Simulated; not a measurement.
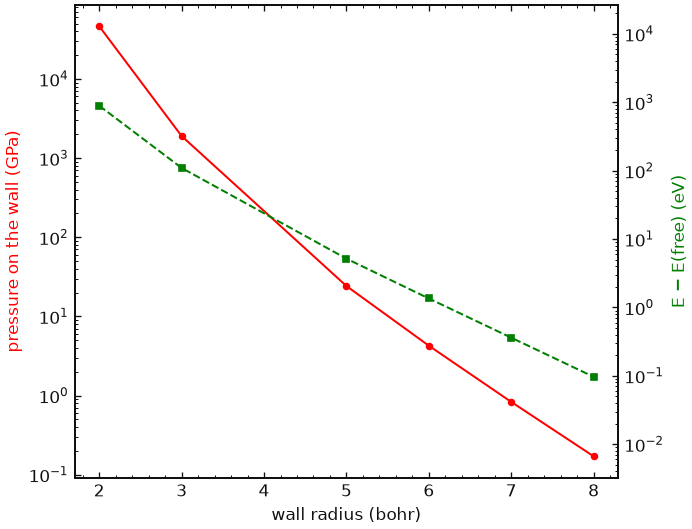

System: atomic tennessine (Ts), configuration [Rn] 5f14 6d10 7s2 7p5. It is put inside a hard spherical wall of varying radius. Method: scalar-relativistic Kohn-Sham, PBEsol, spin-unpolarised, spherical densities, finite nucleus; computed with the in-house radial solver. The plot shows the pressure on the wall (left axis) and the energy above the free species (right axis).

**How do pressure and energy grow as the wall closes in?**

The pressure grows from 0.17 GPa at 8 bohr through 4.3 GPa at 6 bohr to 46000 GPa at 2 bohr, and the energy above the free species from 0.0964 eV through 1.35 eV to 890.0 eV. The pressure is −dE/dV with V = 4πR³/3.

Time and hardware: 9 timed runs behind this needed 0.19 to 0.22 s of wall time each (median 0.2 s), on one thread (processor not recorded).
